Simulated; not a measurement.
**TlBi: Wannier-function calculation**

TlBi (P6₃mc, 4 atoms in the cell), computed with maximally localised Wannier functions of PBE bands, plane waves, PAW, no spin polarisation.

The structure was built on a prototype by a generator. The geometry comes from this level: r2SCAN. It belongs to a series of runs on one base structure; here: anion s p. Figures and captions count atoms from 1; the log counts them from 0 in places.

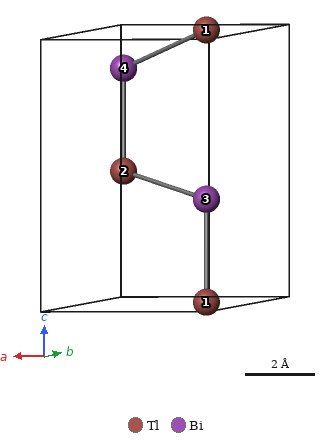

Figure 1. The structure as given in the input (ball-and-stick view of the cell of the calculation, seen at an oblique angle; atoms are numbered from 1 in the order of the input).

### Input
```yaml
crystal:
  lattice:
    - [4.8943821545, 0.0, 0.0]
    - [-2.4471910773, 4.2386592816, 0.0]
    - [0.0, 0.0, 7.9527334333]
  atoms:
    - { symbol: Tl, position: [0.3333333333, 0.6666666667, -0.0015499564] }
    - { symbol: Tl, position: [0.6666666667, 0.3333333333, 0.4984500436] }
    - { symbol: Bi, position: [0.3333333333, 0.6666666667, 0.3765499564] }
    - { symbol: Bi, position: [0.6666666667, 0.3333333333, 0.8765499564] }
kpoints:
  mp_grid: { grid: [6, 6, 4] }
  band_path:
    path:
      - [[0.0, 0.0, 0.0], [0.5, 4.065648249402e-17, -4.6298838661e-35], [0.3333333333333, 0.3333333333333, -4.185125645301e-35], [0.0, 0.0, 0.0], [-1.262791617596e-64, -3.619170859493e-53, 0.5], [0.5, 4.065648249402e-17, 0.5], [0.3333333333333, 0.3333333333333, 0.5], [-1.262791617596e-64, -3.619170859493e-53, 0.5]]
      - [[0.5, 4.065648249402e-17, 0.5], [0.5, 4.065648249402e-17, -4.6298838661e-35]]
      - [[0.3333333333333, 0.3333333333333, 0.5], [0.3333333333333, 0.3333333333333, -4.185125645301e-35]]
    npoints: 10
hamiltonian:
  xc: pbe
scf:
  occupations: { method: fermi_dirac, width: 0.02 }
  n_extra_bands: 6
output:
  forces: false
  stress: false
  eigenvalues: true
  wannier:
    kmesh: [6, 6, 2]
    projections: [{ species: Bi, l: s, shell: 6 }, { species: Bi, l: p, shell: 6 }]
    minimise: true
    write_hr: true
    conv_tol: 1.0e-08
    max_iter: 3000
  write_density: true
  write_potential: true
  elf: true
  volumetric_format: npy
```

### File wannier.win
```
! dft wannier90 interface
! projections by site (counted from 0) and shell: 2 6S, 3 6S, 2 6P, 3 6P
! states of the run's bands (counted from 1): combinations of 11-30
! their least projectability: 0.2578
num_bands = 8
num_wann  = 8
num_iter  = 2000
conv_tol = 1e-8
conv_window = 5
guiding_centres = true
shell_list = 2 1
write_hr = true

begin unit_cell_cart
Ang
        4.894382154484866   2.8867595119144107e-11                      0.0
       -2.447191077267433        4.238659281598673                      0.0
                      0.0                      0.0             7.9527334333
end unit_cell_cart

begin atoms_frac
Tl        0.3333333333333333       0.6666666666666666            -0.0015499564
Tl        0.6666666666666666       0.3333333333333333             0.4984500436
Bi        0.3333333333333333       0.6666666666666666             0.3765499564
Bi        0.6666666666666666       0.3333333333333333             0.8765499564
end atoms_frac

mp_grid = 6 6 2
```

Hardware: 4 threads of Arm Neoverse N1, 90 GiB of memory available, shared host.

Launch command:
```bash
dft run input.yaml --threads 4 --pin off --max-ram 3686MiB --backend cpu --events-out ev --progress --plain --runs-dir out
```

### Output
```
scf.n_extra_bands = 6 over 28 filled bands (N_el = 56.0): the run solves 34 bands
Engine: dft, aarch64-unknown-linux-gnu
Pseudopotentials: kind: paw
Pseudopotential: Tl, paw, valence charge 13, recommended cutoff 420 eV (normal), Tl.paw
Pseudopotential: Bi, paw, valence charge 15, recommended cutoff 420 eV (normal), Bi.paw
Functional definition: PBE
  parameter kappa = 0.804
  parameter beta = 0.06672455060314922
  exchange = pbe_x(kappa = kappa, mu = beta*pi^2/3)
  correlation = pbe_c(beta = beta)
Crystal: 4 atoms, lattice volume = 164.984 Å³
Basis set: ecut = 420 eV, 3273 PW (Γ)
Bands: 34, of which v1, the nominal top of the filled ones, is band 28 counted from 1 (27 counted from 0)
Symmetry: 12 space group operations
Space group: P63mc (ITA 186), of the structure as read, at distance tolerance 5.5e-5 Å
k-points: 21 of 144 (time reversal used)
Non-local potential: Tl, projectors of the file, l = 0: 2, l = 1: 2, l = 2: 2, l = 3: 1
Non-local potential: Bi, projectors of the file, l = 0: 2, l = 1: 2, l = 2: 2, l = 3: 2
PAW form: soft (Blöchl's): semilocal exchange-correlation on the pseudo side does not see the compensation charge
PAW one-centre angular grid: Tl, 590 points (default); XC on 64 Gauss nodes
PAW one-centre angular grid: Bi, 590 points (default); XC on 64 Gauss nodes
Initial density: superposition of atomic densities (neutral atoms: chi_scale 0, normalization atom), corrected by the library's trained network
Initial wavefunctions: pseudopotential atomic-orbital guess
Functional: x = pbe(κ = 0.804, μ = 0.2195149727645171), c = pbe(β = 0.06672455060314922)
SCF iter   1: F=—  HF=-47680.506805 eV  |F-HF|=—  |Δ(HF+E_count)|=         —  Δρ=1.77e-3  dr2=7.20e-3  ethr=1.77e-3  ⟨swp⟩=7.1  Hψ=3330  notcnv=0
preconditioner: auto → LDOS  [insulator: Δε(μ)=0.102 eV  Ē_g=16.352 eV  σ=0.020 eV  W_gap=0.71  n_scr=34 (ndim 8)  ℏωp=21.6 eV  f_vac=0.135  D(μ)=0.62/eV (n_scr^D=2)  ε∞_Penn≈2.8  β→1.0]
SCF iter   2: F=—  HF=-47680.506352 eV  |F-HF|=—  |Δ(HF+E_count)|=   4.54e-4  Δρ=9.86e-4  dr2=2.89e-3  ethr=1.29e-5  ⟨swp⟩=2.3  Hψ=1507  notcnv=0  defer=24
SCF iter   3: F=—  HF=-47680.505352 eV  |F-HF|=—  |Δ(HF+E_count)|=   1.00e-3  Δρ=3.34e-4  dr2=2.77e-4  ethr=5.15e-6  ⟨swp⟩=2.0  Hψ=1296  notcnv=0  defer=24
SCF iter   4: F=—  HF=-47680.505261 eV  |F-HF|=—  |Δ(HF+E_count)|=   9.04e-5  Δρ=4.94e-5  dr2=6.08e-6  ethr=4.95e-7  ⟨swp⟩=2.0  Hψ=1058  notcnv=0  defer=24
SCF iter   5: F=—  HF=-47680.505261 eV  |F-HF|=—  |Δ(HF+E_count)|=   1.97e-7  Δρ=1.51e-5  dr2=4.47e-7  ethr=1.08e-8  ⟨swp⟩=2.0  Hψ=1080  notcnv=0  defer=24
SCF iter   6: F=-47680.505261 eV  HF=-47680.505261 eV  |F-HF|=3.77e-9  |Δ(HF+E_count)|=   2.95e-8  Δρ=2.96e-6  dr2=9.82e-9  ethr=1.79e-10  ⟨swp⟩=6.7  Hψ=2580  notcnv=0
SCF 1 converged in 6 iterations: F = -47680.505261 eV  dr2 = 9.82e-9
  greatest PAW one-centre occupation: 0.987 electrons in one spin orbital (limit 2), on the Bi atom at site 2 (counted from 0), in its partial waves of l = 2
```

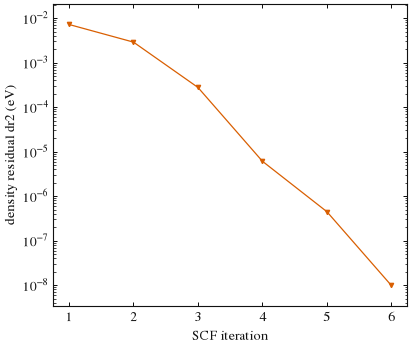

Figure 2. Convergence of the self-consistent field: density residual dr2 against the SCF iteration. The residual falls at every step.

```
NSCF: frozen V_eff on 93 k-points
NSCF: frozen V_eff on 17 k-points
WARN: eigensolver did not converge in 5 slots of this pass, the one above among them; of largest residual over every band (k=5): 2 band(s) unlocked (lowest unlocked band 32, counted from 0; max residual 2.18e-4 eV among the unlocked bands, 2.18e-4 eV over every band); of lowest unlocked band (k=3): band 32
the Wannier pass solved 17 of the 72 points of its mesh, and has the states at the others by symmetry: states obtained by the crystal's operations at points that were solved too leave a residual of 3.35e-13 eV (read by the count's bands and the next), within 6.67e-6 eV
NSCF: frozen V_eff on 17 k-points
the Wannier pass solved 17 of the 72 points of its mesh, and has the states at the others by symmetry: states obtained by the crystal's operations at points that were solved too leave a residual of 2.25e-13 eV (read by the count's bands and the next), within 6.67e-6 eV
SCF converged after 6 iterations
Free energy (F): -47680.505261 eV
Harris-Foulkes:  -47680.505261 eV  (|F-HF|=3.77e-9)
Internal energy: -47680.504463 eV  (E = F + TS)
E sigma→0 (E₀):  -47680.504862 eV
Entropy (-TS):   -0.000798 eV (-0.199 meV/atom)
Fermi energy:    6.739281 eV
--- Per-component energies (eV) ---
  E_band       = -380.715992
  E_kinetic    = 1275.650048
  E_local      = -6042.895759  (includes V_loc(G=0)·N_el)
  E_nonlocal   = 1752.057750
  E_hartree    = 2164.540755
  E_xc         = -759.973658
  E_vxc        = -568.143461  (∫ρ·V_xc dr)
  E_paw        = -41660.712062  (= ΣΔE_a)
  E_vpaw       = -1126.466320  (= ΣTr[D̂ρ^β])
  E_aug_tail   = -0.000815  (compensation charges beyond the density's cutoff)
  E_ewald      = -4409.170724
  E_smearing   = -0.000798  (= −TS)
  E_closure    = 0.000000  (closes the sum)
  Σ components = -47680.505261   (vs F -47680.505261, Δ=0.00e0)
--- Band table (eV; the first three rows and the last of 21) ---
  k-point 0: bands = ["-15.7872", "-15.7872", "-15.7869", "-15.7869", "-15.7836", "-15.7824", "-15.7652", "-15.7652", "-15.7621", "-15.7621", "-5.2322", "-4.8291", "-4.8083", "-4.8083", "-4.7886", "-4.7868", "-4.7868", "-4.7000", "-4.7000", "-4.6888", "-4.6888", "-3.4635", "0.6618", "3.4202", "5.8971", "5.9466", "5.9466", "6.9399", "6.9493", "6.9493", "9.6451", "9.6451", "9.9303", "11.0791"]
  k-point 1: bands = ["-15.7871", "-15.7871", "-15.7870", "-15.7870", "-15.7834", "-15.7825", "-15.7647", "-15.7647", "-15.7625", "-15.7625", "-5.2067", "-5.0053", "-4.8057", "-4.8057", "-4.7905", "-4.7905", "-4.6979", "-4.6979", "-4.6899", "-4.6899", "-4.5119", "-3.6742", "1.0489", "2.9355", "6.0635", "6.0635", "6.0749", "6.7587", "6.7587", "6.9769", "9.7775", "9.8508", "9.8508", "10.8286"]
  k-point 2: bands = ["-15.7870", "-15.7870", "-15.7870", "-15.7870", "-15.7830", "-15.7830", "-15.7636", "-15.7636", "-15.7636", "-15.7636", "-5.1316", "-5.1316", "-4.7986", "-4.7986", "-4.7986", "-4.7986", "-4.6935", "-4.6935", "-4.6935", "-4.6935", "-4.1062", "-4.1062", "1.9548", "1.9548", "6.3774", "6.3774", "6.3774", "6.3774", "6.5547", "6.5547", "10.3200", "10.3200", "10.3200", "10.3200"]
  k-point 20: bands = ["-15.7881", "-15.7881", "-15.7869", "-15.7869", "-15.7806", "-15.7806", "-15.7630", "-15.7630", "-15.7630", "-15.7630", "-5.2498", "-5.2498", "-4.7606", "-4.7606", "-4.7605", "-4.7605", "-4.7015", "-4.7015", "-4.7007", "-4.7007", "-3.1760", "-3.1760", "0.2821", "0.2821", "4.2508", "4.2508", "5.6378", "5.6378", "7.6518", "7.6518", "11.0020", "11.0020", "11.0524", "11.0524"]
Wannier search: line search 1 of at most 3000: gauge-dependent spread (as the search counts it) 7.9706539 Å², largest recent change 2.6e0 Å² and fall left 3.9e-2 Å² against conv_tol 1.0e-8 Å², 0 stops escaped
```

### File rho_z.tsv
```
# z_ang	rho[e/angstrom^3]
# format = dft-planar-average/11
# lattice	4.894382154	0.000000000	0.000000000
# lattice	-2.447191077	4.238659282	0.000000000
# lattice	0.000000000	0.000000000	7.952733433
# sites	4
# site	81	-0.000000000	2.825772854	-0.012326390
# site	81	2.447191077	1.412886427	3.964040327
# site	83	-0.000000000	2.825772854	2.994601428
# site	83	2.447191077	1.412886427	6.970968144
0.000000	5.932523e-1
0.147273	5.317563e-1
0.294546	4.365654e-1
0.441819	3.313531e-1
0.589091	2.351295e-1
0.736364	1.598204e-1
0.883637	1.086729e-1
1.030910	7.737288e-2
1.178183	5.991033e-2
1.325456	5.184171e-2
1.472728	5.013405e-2
1.620001	5.377353e-2
1.767274	6.299403e-2
1.914547	7.995344e-2
2.061820	1.075989e-1
2.209093	1.565352e-1
2.356365	2.408698e-1
2.503638	3.525443e-1
2.650911	4.687112e-1
2.798184	5.678962e-1
2.945457	6.348764e-1
3.092730	6.624146e-1
3.240003	6.580448e-1
3.387275	6.388370e-1
3.534548	6.201477e-1
3.681821	6.118933e-1
3.829094	6.116052e-1
3.976367	5.932523e-1
4.123640	5.317563e-1
4.270912	4.365654e-1
4.418185	3.313531e-1
4.565458	2.351295e-1
4.712731	1.598204e-1
4.860004	1.086729e-1
5.007277	7.737288e-2
5.154549	5.991033e-2
5.301822	5.184171e-2
5.449095	5.013405e-2
5.596368	5.377353e-2
5.743641	6.299403e-2
5.890914	7.995344e-2
6.038186	1.075989e-1
6.185459	1.565352e-1
6.332732	2.408698e-1
6.480005	3.525443e-1
6.627278	4.687112e-1
6.774551	5.678962e-1
6.921824	6.348764e-1
7.069096	6.624146e-1
7.216369	6.580448e-1
7.363642	6.388370e-1
7.510915	6.201477e-1
7.658188	6.118933e-1
7.805461	6.116052e-1
```

### File v_z.tsv
```
# z_ang	v_es[eV]	v_tot[eV]
# format = dft-planar-average/11
# xc	pbe
# density_cutoff_ev	1680
# datasets	Tl=:simpson_from_first_knot:soft	Bi=:simpson_from_first_knot:soft
# lattice	4.894382154	0.000000000	0.000000000
# lattice	-2.447191077	4.238659282	0.000000000
# lattice	0.000000000	0.000000000	7.952733433
# sites	4
# site	81	-0.000000000	2.825772854	-0.012326390
# site	81	2.447191077	1.412886427	3.964040327
# site	83	-0.000000000	2.825772854	2.994601428
# site	83	2.447191077	1.412886427	6.970968144
0.000000	5.378225e-1	-9.960408e0
0.147273	1.424859e0	-8.584791e0
0.294546	2.386116e0	-7.017893e0
0.441819	3.545067e0	-5.133995e0
0.589091	4.953747e0	-2.917703e0
0.736364	6.503907e0	-5.570739e-1
0.883637	7.889229e0	1.554661e0
1.030910	8.823728e0	3.079889e0
1.178183	9.361318e0	3.999278e0
1.325456	9.653824e0	4.378311e0
1.472728	9.739621e0	4.401882e0
1.620001	9.627347e0	4.249682e0
1.767274	9.301846e0	3.782300e0
1.914547	8.725934e0	2.839584e0
2.061820	7.831382e0	1.411585e0
2.209093	6.495988e0	-5.706053e-1
2.356365	4.638965e0	-3.128945e0
2.503638	2.484448e0	-5.953414e0
2.650911	4.440244e-1	-8.592191e0
2.798184	-1.183472e0	-1.075182e1
2.945457	-2.325982e0	-1.236947e1
3.092730	-3.138367e0	-1.359079e1
3.240003	-3.629902e0	-1.442121e1
3.387275	-3.529821e0	-1.458715e1
3.534548	-2.751141e0	-1.394074e1
3.681821	-1.575378e0	-1.270503e1
3.829094	-4.252021e-1	-1.130293e1
3.976367	5.378225e-1	-9.960408e0
4.123640	1.424859e0	-8.584791e0
4.270912	2.386116e0	-7.017893e0
4.418185	3.545067e0	-5.133995e0
4.565458	4.953747e0	-2.917703e0
4.712731	6.503907e0	-5.570739e-1
4.860004	7.889229e0	1.554661e0
5.007277	8.823728e0	3.079889e0
5.154549	9.361318e0	3.999278e0
5.301822	9.653824e0	4.378311e0
5.449095	9.739621e0	4.401882e0
5.596368	9.627347e0	4.249682e0
5.743641	9.301846e0	3.782300e0
5.890914	8.725934e0	2.839584e0
6.038186	7.831382e0	1.411585e0
6.185459	6.495988e0	-5.706053e-1
6.332732	4.638965e0	-3.128945e0
6.480005	2.484448e0	-5.953414e0
6.627278	4.440244e-1	-8.592191e0
6.774551	-1.183472e0	-1.075182e1
6.921824	-2.325982e0	-1.236947e1
7.069096	-3.138367e0	-1.359079e1
7.216369	-3.629902e0	-1.442121e1
7.363642	-3.529821e0	-1.458715e1
7.510915	-2.751141e0	-1.394074e1
7.658188	-1.575378e0	-1.270503e1
7.805461	-4.252021e-1	-1.130293e1
```

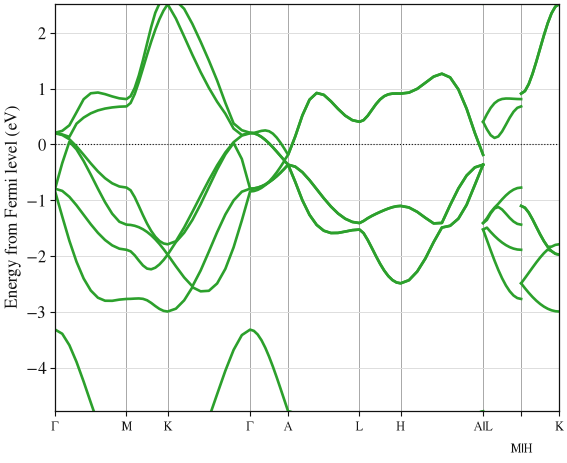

Figure 3. Band structure along Γ–M–K–Γ–A–L–H–A|L–M|H–K, with energies from the Fermi level. Bands cross the Fermi level: a metal at this level of theory.

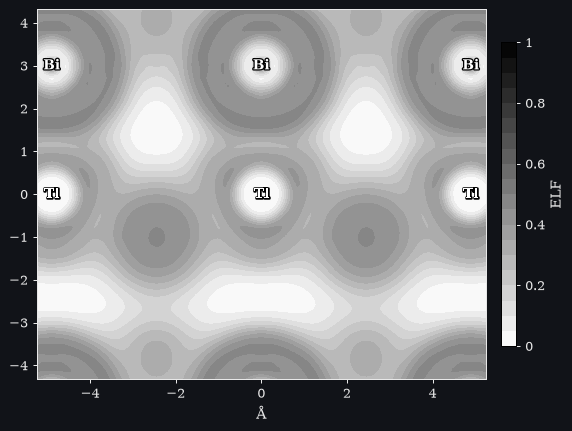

Figure 4. ELF on the (010) plane of the conventional cell. The plane passes through Tl and Bi nuclei. Tl–Bi (3.01 Å): the ELF is about 0.45 at the midpoint. In a PAW calculation such maps are meaningful between the atoms, not at the nuclei.

### Key numbers

| quantity | value |
| --- | --- |
| outcome | converged |
| space group (tolerance 0.01 Å) | P6₃mc (186) |
| electrons treated | 56 |
| free energy | −47680.5053 eV |
| total spread of the Wannier functions | 44.348 Å² |
| Fermi energy | 6.739 eV |
| band gap | none (metallic) |
| wall time | 22 s (CPU time 82 s) |
| peak memory | 0.61 GiB |

### Notes

Warnings of the run: the eigensolver left some states unconverged. Spin–orbit coupling is left out, which matters for Bi and Tl.
